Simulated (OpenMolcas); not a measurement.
Run report: H2S, energy and gradient calculation

- system: H2S, SMILES S
- method: CASSCF/ANO-S-VDZ (OpenMolcas 26.06)

The geometry comes from this level: PBE0-D4/def2-TZVP.

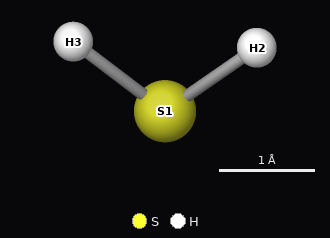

Figure 1. The structure (ball-and-stick view, seen at an oblique angle; atoms are numbered from 1 in the order of the input). Bond lengths as drawn: H–S 1.34 Å.

Input:
```
* H2S CASSCF
>>> EXPORT MOLCAS_PRINT=2

&GATEWAY
  BasisSet
  S.ANO-S-VDZ....
  S1 0.495500 -0.280600 0.243900 angstrom
  End of Basis
  BasisSet
  H.ANO-S-VDZ....
  H2 0.097900 0.997700 0.162400 angstrom
  H3 -0.593400 -0.717100 -0.406300 angstrom
  End of Basis

&SEWARD

&RASSCF
  FileOrb = $CurrDir/step2.RasOrb
  Spin = 1
  Nactel = 4 0 0
  Inactive = 7
  Ras2 = 4
  OrbListing = Nothing
  OrbAppear = Compact

&ALASKA
```

Command:
```bash
export MOLCAS_MEM=1860
pymolcas step8.inp > step8.log
```

The program's output:
```
--- Start Module: gateway ---

                                              &GATEWAY

                       available to each process: 1.9 GB of memory, 1 thread

++    Symmetry information:
      ---------------------

                    Character Table for C1

                             E
                    a        1  x, y, xy, Rz, z, xz, Ry, yz, Rx, I
--

++    Basis set information:
      ----------------------

      Basis set label: S.ANO-S...4S3P.

      Electronic valence basis set:
      ------------------
      Associated Effective Charge  16.000000 au
      Associated Actual Charge     16.000000 au
      Nuclear Model: Point charge

      Shell  nPrim  nBasis  Cartesian Spherical Contaminant
         s      13       4        X
         p      10       3        X

      Basis set label: H.ANO-S...2S.

      Electronic valence basis set:
      ------------------
      Associated Effective Charge   1.000000 au
      Associated Actual Charge      1.000000 au
      Nuclear Model: Point charge

      Shell  nPrim  nBasis  Cartesian Spherical Contaminant
         s       7       2        X
--

++    Molecular structure info:
      -------------------------

                    ************************************************
                    **** Cartesian Coordinates / bohr, angstrom ****
                    ************************************************

     Center  Label                x              y              z                     x              y              z
        1      S1               0.936359      -0.530257       0.460904              0.495500      -0.280600       0.243900
        2      H2               0.185004       1.885380       0.306892              0.097900       0.997700       0.162400
        3      H3              -1.121363      -1.355123      -0.767796             -0.593400      -0.717100      -0.406300

                    ***************************************
                    *    InterNuclear Distances / bohr    *
                    ***************************************

               1 S1            2 H2            3 H3
    1 S1       0.000000
    2 H2       2.534474        0.000000
    3 H3       2.534626        3.655462        0.000000

                    *******************************************
                    *    InterNuclear Distances / angstrom    *
                    *******************************************

               1 S1            2 H2            3 H3
    1 S1       0.000000
    2 H2       1.341186        0.000000
    3 H3       1.341266        1.934387        0.000000

                    **************************************
                    *    Valence Bond Angles / degree    *
                    **************************************
                          Atom centers                 Phi
                      2 H2       1 S1       3 H3        92.30
--

            Nuclear Potential Energy             12.89907948 au

--- Stop Module: gateway /rc=_RC_ALL_IS_WELL_ ---

--- Start Module: seward ---

                                              &SEWARD

                       available to each process: 1.9 GB of memory, 1 thread

               SEWARD will generate:
                  Multipole Moment integrals up to order  2
                  Kinetic Energy integrals
                  Nuclear Attraction integrals (point charge)
                  One-Electron Hamiltonian integrals
                  Velocity integrals
                  Orbital angular momentum around (  0.8531  -0.4831   0.4199 )
                  Velocity quadrupole around (  0.8531  -0.4831   0.4199 )
                  Two-Electron Repulsion integrals

                   Integrals are discarded if absolute value <: 1.00E-14
                   Integral cutoff threshold is set to       <: 1.00E-16

            Nuclear Potential Energy             12.89907948 au

      Basis set specifications :
      Symmetry species         a
      Basis functions           17

--- Stop Module: seward /rc=_RC_ALL_IS_WELL_ ---
--- Module seward spent 1 second ---

--- Start Module: rasscf ---

                                              &RASSCF

                       available to each process: 1.9 GB of memory, 1 thread

      Header of the ONEINT file:
      --------------------------

      OrdInt status: non-squared

      Cartesian coordinates in angstrom:
      -----------------------------------------------------
      No.  Label        X            Y            Z
      -----------------------------------------------------
       1   S1         0.49550000  -0.28060000   0.24390000
       2   H2         0.09790000   0.99770000   0.16240000
       3   H3        -0.59340000  -0.71710000  -0.40630000
      -----------------------------------------------------
      Nuclear repulsion energy =   12.89907948

++    Wave function specifications:
      -----------------------------

      Number of closed shell electrons          14
      Number of electrons in active shells       4
      Max number of holes in RAS1 space          0
      Max nr of electrons in RAS3 space          0
      Number of inactive orbitals                7
      Number of active orbitals                  4
      Number of secondary orbitals               6
      Spin quantum number                      0.0
      State symmetry                             1
--

++    Orbital specifications:
      -----------------------

      Symmetry species                           1
                                                 a
      Frozen orbitals                            0
      Inactive orbitals                          7
      Active orbitals                            4
      RAS1 orbitals                              0
      RAS2 orbitals                              4
      RAS3 orbitals                              0
      Secondary orbitals                         6
      Deleted orbitals                           0
      Number of basis functions                 17
--

++    CI expansion specifications:
      ----------------------------

      Number of CSFs                            20
      Number of spin combinations               21
      Number of determinants                    36
      Number of root(s) required                 1
      Root chosen for geometry opt.              1
      CI root used                               1

      highest root included in the CI            1
      max. size of the explicit Hamiltonian     20
--

++    Optimization specifications:
      ----------------------------

      RASSCF algorithm: Conventional
      Maximum number of macro iterations       200
      Maximum number of SX iterations          100
      Threshold for RASSCF energy            1.000E-08
      Threshold for max MO rotation          1.000E-01
      Threshold for max BLB element          1.000E-04
      Level shift parameter                  5.000E-01
      Make Quasi-Newton update
--

      The MO-coefficients are taken from the file:
      step2.RasOrb
      Title: RASSCF average (pseudo-natural) orbitals

      Total molecular charge    0.00

      ************************************************************************************************************************
      *                                            Wave function control section                                             *
      ************************************************************************************************************************

                                         RASSCF iterations: Energy and convergence statistics
                                         ----------------------------------------------------

          iter iter root      energy       change     param      element    value   shift minimum  type update hh:mm:ss
 Nr of preliminary CI iterations:   1
        1   1    4    1  -398.68938020    0.00E+00   2.41E-05    6  17 1  6.03E-06   0.00   0.00    SX    NO    0:00:00
        2   1    4    1  -398.68938020   -2.07E-10   9.05E-06    7  12 1 -1.35E-06   0.00   0.00    SX    NO    0:00:00
        3   1    3    1  -398.68938020   -2.50E-11   3.64E-06    7  10 1  5.01E-07   0.00   0.00    SX    NO    0:00:00
        4   1    3    1  -398.68938020   -5.46E-12  -1.70E-06    7  10 1  2.86E-07   0.00   0.00    SX    NO    0:00:00
      Convergence after  4 iterations
        5   1    3    1  -398.68938020   -1.25E-12  -1.70E-06    6  10 1 -1.67E-07   0.00   0.00    SX    NO    0:00:00

      ************************************************************************************************************************
                                                      Wave function printout:
                       occupation of active orbitals, and spin coupling of open shells (u,d: Spin up or down)
      ************************************************************************************************************************

      Note: transformation to natural orbitals
      has been made, which may change the order of the CSFs.

      printout of CI-coefficients larger than  0.05 for root  1
      energy=    -398.689380
      conf/sym  1111     Coeff  Weight
             1  2200  -0.98568 0.97157
             8  2002   0.06277 0.00394
            10  udud   0.11122 0.01237
            12  0220   0.08332 0.00694
            14  0202   0.05318 0.00283

      Natural orbitals and occupation numbers for root  1
      sym 1:   1.967641   1.975100   0.030906   0.026354

      ************************************************************************************************************************
      *                                                    Final results                                                     *
      ************************************************************************************************************************

++    Final optimization conditions:
      ------------------------------

      Average CI energy                            -398.68938020
      RASSCF energy for state  1                   -398.68938020
      Super-CI energy                                -0.00000000
      RASSCF energy change                           -0.00000000
      Max change in MO coefficients               1.700E-06
      Max non-diagonal density matrix element    -1.700E-06
      Maximum BLB matrix element                 -1.674E-07
      (orbital pair   6,  10 in symmetry   1)
      Norm of electronic gradient            3.436E-07
--

      Final state energy(ies):
      ------------------------

::    RASSCF root number  1 Total energy:   -398.68938020
      Von Neumann Entropy (Root   1) =  0.21627

      Mulliken population analysis for root number:  1
      -----------------------------------------------

++    Molecular charges:
      ------------------

      Mulliken charges per centre
      ---------------------------

                S1      H2      H3
      Total   16.0942  0.9529  0.9529

      N-E     -0.0942  0.0471  0.0471

      Total electronic charge=   18.000000

      Total            charge=   -0.000000
--

      Expectation values of various properties for root number:  1
      -----------------------------------------------------------

++    Molecular properties:
      ---------------------

      Charge (e):
                      =   -0.0000
      Dipole Moment (debye):
      Origin of the operator (angstrom)=    0.4514   -0.2556    0.2222
                   X= -1.4192E+00               Y=  8.0382E-01               Z= -6.9857E-01           Total=  1.7743E+00
      Quadrupole Moment (debye*angstrom):
      Origin of the operator (angstrom)=    0.4514   -0.2556    0.2222
                  XX= -1.4691E+01              XY=  2.8982E-01              XZ=  1.3871E+00              YY= -1.3145E+01
                  YZ=  5.9370E-01              ZZ= -1.6307E+01
      In traceless form (debye*angstrom)
                  XX=  3.5012E-02              XY=  4.3474E-01              XZ=  2.0806E+00              YY=  2.3544E+00
                  YZ=  8.9054E-01              ZZ= -2.3894E+00
--

      LoProp population analysis for root number:  1
      -----------------------------------------------

++    LoProp analysis:
      ----------------

++    Static properties:
      ------------------

      LoProp Charges per center

                   S1       H2       H3
      Nuclear     16.0000   1.0000   1.0000
      Electronic -16.1647  -0.9177  -0.9176

      Total       -0.1647   0.0823   0.0824
--

      Natural Bond Order analysis for root number:  1

++    Natural Bond Order analysis
      ---------------------------
      Based on LoProp computed density
      -------------------------------------------------------------------------------------
      Atom A       Atom B       Bond Order
      -------------------------------------------------------------------------------------
      NBO located      0.997 non-bonded electrons on atom S1
      NBO located      0.999 non-bonded electrons on atom S1
      NBO located      1.000 non-bonded electrons on atom S1
      NBO located      1.000 non-bonded electrons on atom S1
      NBO located      1.000 non-bonded electrons on atom S1
      The remaining    4.466 electrons are to be considered as diffuse
--

--

      Average orbitals are written to the RASORB file
      Natural orbitals for root   1 are written to the RASORB.1 file
      Spin density orbitals for root   1 are written to the SPDORB.1 file

--- Stop Module: rasscf /rc=_RC_ALL_IS_WELL_ ---

--- Start Module: alaska ---

                                              &ALASKA

                       available to each process: 1.9 GB of memory, 1 thread

                     Threshold for contributions to the gradient: 1.000E-07

                    ********************************************
                    * Symmetry Adapted Cartesian Displacements *
                    ********************************************

           Irreducible representation : a
           Basis function(s) of irrep: x, y, xy, Rz, z, xz, Ry, yz, Rx, I

 Basis Label        Type   Center Phase
   1   S1           x         1     1
   2   S1           y         1     1
   3   S1           z         1     1
   4   H2           x         2     1
   5   H2           y         2     1
   6   H2           z         2     1
   7   H3           x         3     1
   8   H3           y         3     1
   9   H3           z         3     1

                     No automatic utilization of translational and rotational invariance of the energy is employed.

 Conventional ERI gradients!

 **************************************************
 *              Molecular gradients               *
 **************************************************

  Irreducible representation: a
 ------------------------------------------------------------------------------------------
                              X                       Y                       Z
 ------------------------------------------------------------------------------------------
  S1               -2.92151848005666E-02    1.65813811636810E-02   -1.43765182718578E-02
  H2                6.34863506502703E-03   -2.88169261531825E-02    3.89806362166512E-04
  H3                2.28665497355394E-02    1.22355449895010E-02    1.39867119096921E-02
 ------------------------------------------------------------------------------------------

--- Stop Module: alaska /rc=_RC_ALL_IS_WELL_ ---

.##################.
.# Happy landing! #.
.##################.

    Timing: Wall=2.48 User=2.00 System=0.41
```

Key numbers:

```tsv
quantity	value
outcome	converged
total energy	−398.689380 hartree
CASSCF energy	−398.689380 hartree
basis functions	17
largest force	1.879 eV/Å
hardware	1 thread of Intel Xeon @ 2.50GHz (Skylake/Cascade Lake), 176 GiB of memory available, shared host
wall time	2.8 s
peak memory	0.37 GiB
```
